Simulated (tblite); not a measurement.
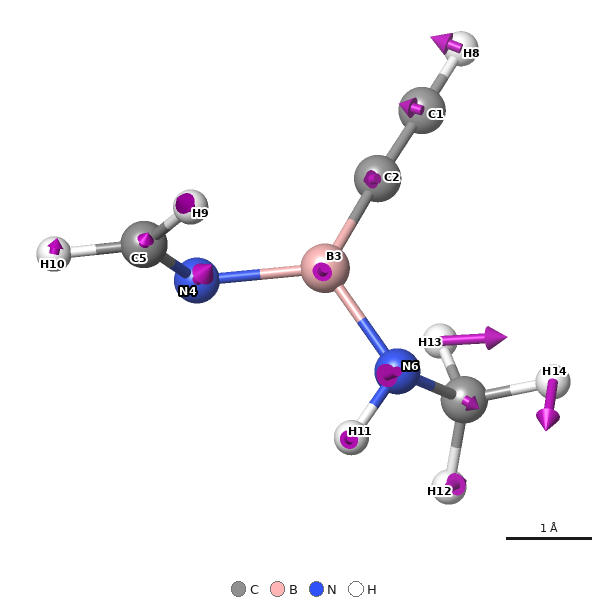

This is a relaxation of C$_{4}$H$_{7}$BN$_{2}$. The starting structure is drawn; purple arrows show the displacements, at their true length. The two geometries are superimposed by the best rigid fit.

A ball-and-stick model, seen at a tilt.

Computed with GFN2-xTB geometry optimisation, gas phase (tblite). 

### Atoms of which element are displaced furthest, and by how much?

Hydrogen: up to 0.85 Å, against 0.51 Å for nitrogen.

### Describe the change and its energy.

The energy falls by 31.7 kcal/mol in 96 geometry steps. The atom that moves furthest after the best rigid fit is an H atom (0.85 Å). By element the largest moves are H 0.85 Å, N 0.51 Å, C 0.32 Å, B 0.29 Å. Among the contacts that change: B–N 1.532 → 1.392 Å, C–N 1.312 → 1.237 Å, B–C 1.549 → 1.529 Å, C–H 1.072 → 1.052 Å. Bond angles that change, for instance: B–N–C 116.5° → 152.4°, B–N–C 110.3° → 126.8°, H–C–H 123.6° → 115.6°.

The GFN2-xTB geometry optimisation behind this (14 atoms in its input) needed 0.5 s on one thread of Arm Neoverse V1, with a peak memory of 0.17 GiB. The host was shared with other jobs, which can slow a run.
